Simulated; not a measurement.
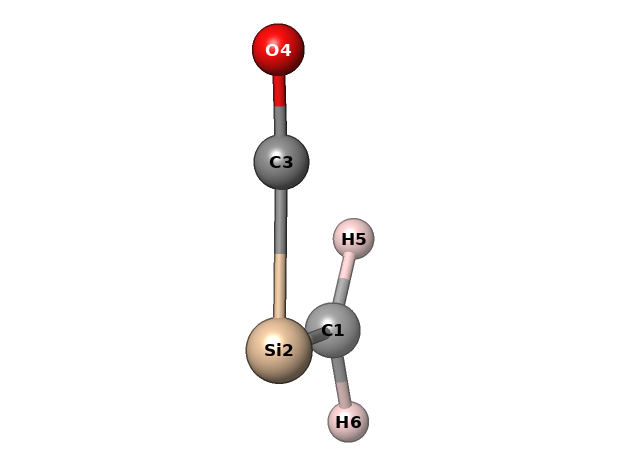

C1 lies behind Si2. The molecule seen a little off the Si2–C1 bond, Si2 in front. Depth is shown by fading: the farther an atom, the more it takes the colour of the background. The geometry was computed by an optimisation with PBE-D4/def2-SVP. No frequency run is at hand to confirm it as a minimum.

Question: What is the torsion angle C3–Si2–C1–H5? The sign is positive where the front bond must turn clockwise to cover the back bond.

Answer: 0°, synperiplanar (eclipsed).

Time and hardware: the calculation behind this (6 atoms in its input) took 23 s on 2 threads of Intel Xeon 6975P-C. The host was shared, and the program was a development build.
